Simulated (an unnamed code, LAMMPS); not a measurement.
# Zr in place of Ti at several sites of amorphous TiO2 (84 atoms), part 3 of 4

Aim: make Zr in place of Ti at several sites of amorphous TiO2 (84 atoms), relax each, and compare their energies.

unnamed code; Kohn-Sham DFT, revPBE, PAW (set soft_2), plane waves.

The cell: 28 Ti and 56 O. The quench rate of 10 K/ps is many orders above laboratory rates. The starting topology of bonds comes from the classical model. Only the Γ point is sampled, in a cell whose shortest periodic width is 10 Å.

So far. Step 8 (Zr on a site of Ti, site Ti7): The relaxation converged after 14 steps, 1.36 eV below its start, with a largest force component of 0.029 eV/Å.

## (9) Zr on a site of Ti, site Ti17

The site has 5 bonded neighbours (O5) at 1.94 Å on average. 

File input.yaml:

```yaml
crystal:
  lattice:
    - [10.45772, 0.0, 0.0]
    - [0.0, 10.45772, 0.0]
    - [0.0, 0.0, 10.45772]
  atoms:
    [... atom lines 1 to 13 left out ...]
    - { symbol: Ti, position: [0.08368, 0.24723, 0.99721] }
    - { symbol: Ti, position: [0.48707, 0.66521, 0.38195] }
    - { symbol: Ti, position: [0.78039, 0.66977, 0.03645] }
    - { symbol: Zr, position: [0.60957, 0.247, 0.87338], spin: 0.6 }
    - { symbol: Ti, position: [0.5776, 0.99378, 0.41755] }
    - { symbol: Ti, position: [0.96884, 0.42258, 0.47572] }
    - { symbol: Ti, position: [0.54451, 0.44767, 0.11588] }
    [... atom lines 21 to 84 left out ...]
magnetization:
  spin_polarized: true
kpoints:
  mp_grid: { grid: [1, 1, 1] }
hamiltonian:
  xc: revpbe
scf:
  occupations: { method: fermi_dirac, width: 0.025 }
  lower_state_search: "off"
output:
  forces: true
  eigenvalues: true
relax:
  f_tol: 0.05
  max_steps: 90
```

Launch:

```console
> dft run input.yaml --threads 4 --pin off --max-ram 8192MiB --backend cpu --events-out ev --progress --plain --runs-dir out
```

Numbers of over 12 decimals in the logs are rounded to 6 here.

The program printed:

```text
[...]
Crystal: 84 atoms, lattice volume = 1143.697 Å³
Basis set: ecut = 420 eV, 22335 PW (Γ), exchange–correlation on 144×144×144 points (8 copies of the dense FFT grid, shifted against one another)
Bands: 422, of which v1, the nominal top of the filled ones, is band 336 counted from 1 (335 counted from 0)
Symmetry: 1 space group operations
[...]
k-points: 1
[...]
Starting moments: Σ|m| = 3.6 μB on 6 of 84 sites
[...]
SCF iter   1: F=—  HF=-103728.334728 eV  |F-HF|=—  |Δ(HF+E_count)|=         —  Δρ=3.48e-2 (↑2.85e-2 ↓3.48e-2)  dr2=5.00e1  dr2_m=1.28e0  M=0.000 μB ∫|m|=0.799 μB  β_m=0.30  ethr=3.10e-3  ⟨swp⟩=4.5  Hψ=3002  notcnv=0  defer=43
[...]
SCF iter   3: F=—  HF=-103718.220030 eV  |F-HF|=—  |Δ(HF+E_count)|=    4.16e0  Δρ=1.15e-2 (↑1.15e-2 ↓1.06e-2)  dr2=4.26e0  dr2_m=3.73e-1  M=0.000 μB ∫|m|=0.545 μB  β_m=0.30  ethr=3.10e-3  ⟨swp⟩=3.0  Hψ=1182  notcnv=0  defer=146
[...]
SCF iter   7: F=—  HF=-103719.152745 eV  |F-HF|=—  |Δ(HF+E_count)|=   1.09e-1  Δρ=2.05e-3 (↑2.05e-3 ↓2.04e-3)  dr2=1.54e-2  dr2_m=4.04e-2  M=0.000 μB ∫|m|=0.224 μB  β_m=0.30  ethr=9.50e-6  ⟨swp⟩=3.0  Hψ=1482  notcnv=0  defer=145
[...]
SCF iter   9: F=—  HF=-103719.212526 eV  |F-HF|=—  |Δ(HF+E_count)|=   3.90e-2  Δρ=2.55e-4 (↑2.55e-4 ↓2.40e-4)  dr2=2.82e-3  dr2_m=1.79e-4  M=0.000 μB ∫|m|=0.030 μB  β_m=0.66  ethr=1.58e-6  ⟨swp⟩=2.0  Hψ=1336  notcnv=0  defer=144
[...]
SCF iter  14: F=-103719.216161 eV  HF=-103719.216163 eV  |F-HF|=2.52e-6  |Δ(HF+E_count)|=   1.09e-5  Δρ=1.30e-5 (↑1.30e-5 ↓1.22e-5)  dr2=6.37e-6  dr2_m=5.23e-7  M=0.000 μB ∫|m|=0.002 μB  β_m=0.71  ethr=2.92e-9  ⟨swp⟩=2.0  Hψ=2570  notcnv=0
SCF iter  15: F=-103719.216164 eV  HF=-103719.216165 eV  |F-HF|=6.61e-7  |Δ(HF+E_count)|=   1.63e-6  Δρ=5.94e-6 (↑4.78e-6 ↓5.94e-6)  dr2=1.49e-6  dr2_m=5.13e-8  M=0.000 μB ∫|m|=0.001 μB  ethr=9.48e-10  ⟨swp⟩=2.0  Hψ=2363  notcnv=0
[...]
SCF 1 converged in 15 iterations: F = -103719.216164 eV  dr2 = 1.49e-6
[...]
relax step   1: F+E_penalty+E_count = -103719.21616410 eV  Δ(F+E_penalty+E_count) = +0.000e0 eV  max|allowed force component| = 3.915e0 eV/Å  Δτ_max = 0.0000 Å  (15 SCF iters, dr2 threshold 6.25e-5 eV, accepted)
[... from here on, the SCF cycles and remarks between the steps are left out ...]
relax step   2: F+E_penalty+E_count = -103720.22395904 eV  Δ(F+E_penalty+E_count) = -1.008e0 eV  max|allowed force component| = 7.862e-1 eV/Å  Δτ_max = 0.1348 Å  (8 SCF iters, dr2 threshold 1.00e-4 eV, accepted)
relax step   3: F+E_penalty+E_count = -103720.29236736 eV  Δ(F+E_penalty+E_count) = -6.841e-2 eV  max|allowed force component| = 2.138e-1 eV/Å  Δτ_max = 0.0585 Å  (7 SCF iters, dr2 threshold 3.86e-5 eV, accepted)
relax step   4: F+E_penalty+E_count = -103720.32641586 eV  Δ(F+E_penalty+E_count) = -3.405e-2 eV  max|allowed force component| = 1.503e-1 eV/Å  Δτ_max = 0.0411 Å  (8 SCF iters, dr2 threshold 2.86e-6 eV, accepted)
relax step   5: F+E_penalty+E_count = -103720.35931094 eV  Δ(F+E_penalty+E_count) = -3.290e-2 eV  max|allowed force component| = 2.139e-1 eV/Å  Δτ_max = 0.0763 Å  (11 SCF iters, accepted)
relax step   6: F+E_penalty+E_count = -103720.39589485 eV  Δ(F+E_penalty+E_count) = -3.658e-2 eV  max|allowed force component| = 1.263e-1 eV/Å  Δτ_max = 0.1442 Å  (8 SCF iters, dr2 threshold 2.26e-5 eV, accepted)
relax step   7: F+E_penalty+E_count = -103720.41398933 eV  Δ(F+E_penalty+E_count) = -1.809e-2 eV  max|allowed force component| = 1.819e-1 eV/Å  Δτ_max = 0.0989 Å  (8 SCF iters, dr2 threshold 5.56e-6 eV, accepted)
relax step   8: F+E_penalty+E_count = -103720.42779267 eV  Δ(F+E_penalty+E_count) = -1.380e-2 eV  max|allowed force component| = 1.159e-1 eV/Å  Δτ_max = 0.0462 Å  (7 SCF iters, dr2 threshold 1.15e-5 eV, accepted)
relax step   9: F+E_penalty+E_count = -103720.44070197 eV  Δ(F+E_penalty+E_count) = -1.291e-2 eV  max|allowed force component| = 8.452e-2 eV/Å  Δτ_max = 0.0397 Å  (8 SCF iters, dr2 threshold 5.46e-6 eV, accepted)
relax step  10: F+E_penalty+E_count = -103720.45224142 eV  Δ(F+E_penalty+E_count) = -1.154e-2 eV  max|allowed force component| = 9.970e-2 eV/Å  Δτ_max = 0.0654 Å  (8 SCF iters, dr2 threshold 2.90e-6 eV, accepted)
relax step  11: F+E_penalty+E_count = -103720.46221167 eV  Δ(F+E_penalty+E_count) = -9.970e-3 eV  max|allowed force component| = 1.502e-1 eV/Å  Δτ_max = 0.0668 Å  (8 SCF iters, dr2 threshold 5.28e-6 eV, accepted)
relax step  12: F+E_penalty+E_count = -103720.48083707 eV  Δ(F+E_penalty+E_count) = -1.863e-2 eV  max|allowed force component| = 2.536e-1 eV/Å  Δτ_max = 0.1007 Å  (8 SCF iters, dr2 threshold 2.26e-5 eV, accepted)
relax step  13: F+E_penalty+E_count = -103720.51109821 eV  Δ(F+E_penalty+E_count) = -3.026e-2 eV  max|allowed force component| = 5.035e-1 eV/Å  Δτ_max = 0.1948 Å  (8 SCF iters, dr2 threshold 6.43e-5 eV, accepted)
relax step  14: F+E_penalty+E_count = -103720.57920162 eV  Δ(F+E_penalty+E_count) = -6.810e-2 eV  max|allowed force component| = 2.876e-1 eV/Å  Δτ_max = 0.0498 Å  (6 SCF iters, dr2 threshold 1.00e-4 eV, accepted)
relax step  15: F+E_penalty+E_count = -103720.62036150 eV  Δ(F+E_penalty+E_count) = -4.116e-2 eV  max|allowed force component| = 6.432e-1 eV/Å  Δτ_max = 0.1430 Å  (8 SCF iters, dr2 threshold 2.70e-5 eV, accepted)
relax step  16: F+E_penalty+E_count = -103720.67688089 eV  Δ(F+E_penalty+E_count) = -5.652e-2 eV  max|allowed force component| = 6.809e-1 eV/Å  Δτ_max = 0.2000 Å  (8 SCF iters, dr2 threshold 1.00e-4 eV, accepted)
relax step  17: F+E_penalty+E_count = -103720.71028939 eV  Δ(F+E_penalty+E_count) = -3.341e-2 eV  max|allowed force component| = 2.909e-1 eV/Å  Δτ_max = 0.0683 Å  (7 SCF iters, dr2 threshold 1.00e-4 eV, accepted)
relax step  18: F+E_penalty+E_count = -103720.67581414 eV  Δ(F+E_penalty+E_count) = +3.448e-2 eV  max|allowed force component| = 3.874e-1 eV/Å  Δτ_max = 0.2000 Å  (9 SCF iters, dr2 threshold 1.54e-5 eV, rejected (line search))
relax step  19: F+E_penalty+E_count = -103720.72629754 eV  Δ(F+E_penalty+E_count) = -1.601e-2 eV  max|allowed force component| = 3.415e-1 eV/Å  Δτ_max = 0.1000 Å  (12 SCF iters, accepted)
relax step  20: F+E_penalty+E_count = -103720.71654233 eV  Δ(F+E_penalty+E_count) = +9.755e-3 eV  max|allowed force component| = 5.145e-1 eV/Å  Δτ_max = 0.1000 Å  (8 SCF iters, dr2 threshold 2.13e-5 eV, rejected (line search))
relax step  21: F+E_penalty+E_count = -103720.74980590 eV  Δ(F+E_penalty+E_count) = -2.351e-2 eV  max|allowed force component| = 7.567e-2 eV/Å  Δτ_max = 0.0451 Å  (11 SCF iters, accepted)
relax step  22: F+E_penalty+E_count = -103720.75173393 eV  Δ(F+E_penalty+E_count) = -1.928e-3 eV  max|allowed force component| = 3.827e-2 eV/Å  Δτ_max = 0.0103 Å  (9 SCF iters, accepted)
SCF converged after 9 iterations
Magnetization: 0.0000 μB (336.0000 up, 336.0000 down)
Absolute magnetization: 0.0000 μB (∫|ρ↑−ρ↓|, with the PAW one-centre terms)
[...]
Per-site moments (μB) at R_I (Å): [(4.135651582613832e-9, 0.745850), (5.976245575051486e-9, 0.767445), (-3.4104443279765414e-9, 0.739343), (1.2453374563140374e-7, 0.751933), (-3.987417351737825e-9, 0.749664), [...]
Free energy (F): -103720.751734 eV
[...]
Internal energy: -103720.751734 eV  (E = F + TS)
E sigma→0 (E₀):  -103720.751734 eV
Fermi energy:    6.637512 eV
[...]
Σ components = -103720.751734   (vs F -103720.751734, Δ=0.00e0)
--- Forces (eV/Å), atoms counted from 1 ---
  atom   1  Ti    -0.00926585    -0.00414854    -0.00659486
  atom   2  Ti     0.01403240     0.01100158    -0.01567044
  atom   3  Ti    -0.00941034     0.01541735    -0.00769331
  atom   4  Ti    -0.01560461     0.00781410    -0.00867546
[...]
atom  84  O      0.00020228     0.01156533    -0.00420338
  max |Σ_I F_I| component: 6.44e-5 eV/Å
--- Band table (eV) ---
[...]
--- Relaxed structure (22 steps of the walk, 20 accepted, 0 SCFs on fresh bases) ---
  F+E_penalty+E_count = -103720.75173393 eV   max|allowed force component| = 3.827e-2 eV/Å
  atoms:
    - { symbol: Ti, position: [0.180801, 0.870243, 0.357615] }
    - { symbol: Ti, position: [0.384000, 0.209590, 0.532435] }
    - { symbol: Ti, position: [0.362760, 0.091713, 0.203621] }
    - { symbol: Ti, position: [0.673810, 0.908215, 0.940922] }
[...]
- { symbol: O, position: [0.052279, 0.263285, 0.452377] }
```

Run time: 6.4 min. Hardware: 4 threads of Intel Xeon Platinum 8488C (Sapphire Rapids), shared host; peak memory 2.9 GiB.

The relaxation converged after 22 steps, 1.54 eV below its start, with a largest force component of 0.038 eV/Å.

Local excerpt of 11 atoms (numbers count through the whole input) about the Zr atom, after relaxation; x, y, z are measured from there.

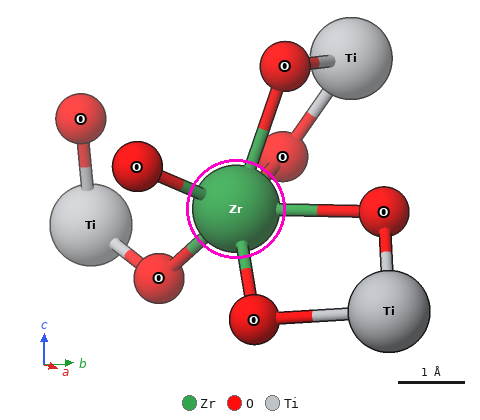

The atoms of the table, within 3.4 Å (arrows a, b, c point along x, y, z); some may hide others; the central atom is ringed.

| atom | x | y | z | distance (Å) | bonds |
| --- | --- | --- | --- | --- | --- |
| Zr17 | 0.00 | 0.00 | 0.00 | 0.00 | 6 |
| O34 | 0.45 | -1.74 | 0.75 | 1.95 | 2 |
| O72 | 1.36 | -0.16 | -1.56 | 2.08 | 3 |
| O42 | -1.55 | -0.72 | -1.20 | 2.09 | 2 |
| O66 | -1.56 | 1.27 | 0.60 | 2.10 | 3 |
| O79 | 0.29 | 0.69 | 2.19 | 2.31 | 3 |
| O83 | 1.36 | 1.92 | 0.03 | 2.36 | 3 |
| Ti20 | -0.97 | 2.18 | 2.13 | 3.20 | 5 |
| O33 | -2.57 | -1.64 | 1.18 | 3.27 | 2 |
| Ti9 | 2.63 | 1.58 | -1.36 | 3.35 | 5 |
| Ti21 | -3.12 | -1.29 | -0.52 | 3.41 | 5 |

The column of bonds counts only the pairs O-Ti within 2.64 Å, O-Zr within 2.82 Å; other neighbours, such as metal atoms beside each other in a compound, aren't counted, and periodic images can show an atom twice.

The largest move is 0.95 Å, by Ti16.

(Part 3 of 4 ends here.)

[Logs are printed without paths, hosts, clocks, repeated set-up lines and the standing remarks that a program may print on its own settings, such as how far it seeks lower states.]

[Hosts, paths, dates, database ids (printed as entryN), source tags and the programs' standing remarks are cut or masked in the printed files.]
